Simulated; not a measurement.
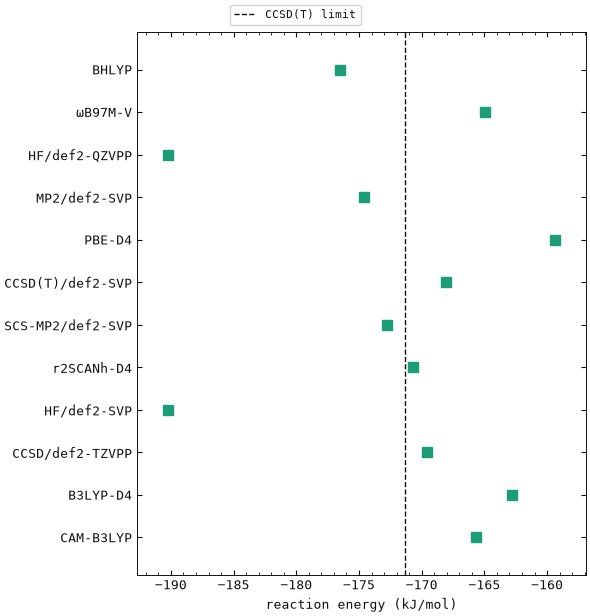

Electronic reaction energy of CH₆AlFSi (F[CH]([AlH2])[SiH3]) + HI (I) → AlH₂I ([AlH2][I]) + CH₅FSi (FC[SiH3]) (SMILES in brackets) at several levels (functionals in def2-TZVPP unless a basis is named), isolated molecules at PBE0-D4 triple-zeta geometries, minima by their frequencies, no zero-point or thermal terms. The line is frozen-core CCSD(T) at the basis limit (MP2 extrapolated from triple and quadruple zeta, plus CCSD(T) less MP2 in a smaller set). No dispersion term is added to BHLYP and CAM-B3LYP. The distance of MP2/def2-SVP, CCSD(T)/def2-SVP, SCS-MP2/def2-SVP, HF/def2-SVP and CCSD/def2-TZVPP to the limit includes basis error. Core potentials past Kr. The limit lies 4.1 kJ/mol from CCSD(T)/def2-TZVPP, so the line itself is uncertain by a part of that.

Which level comes closest to the line (CCSD(T) limit), and which misses most?

Answer. Closest r2SCANh-D4 (−170.7 kJ/mol), against −171.3 kJ/mol; farthest HF/def2-SVP (−190.2 kJ/mol).

What do zero-point energy and temperature add?

Answer. Zero-point change 16.4 kJ/mol; at 298.15 K and 1 bar the CCSD(T) limit plus thermal terms gives an enthalpy of reaction of −158.1 and a free energy of −160.1 kJ/mol (harmonic PBE0-D4 modes, ideal gas).

Caveats: outer-core shells are correlated without core-valence functions, which makes the correlated values less sure; spin-orbit coupling is left out, and with I it can shift these values.
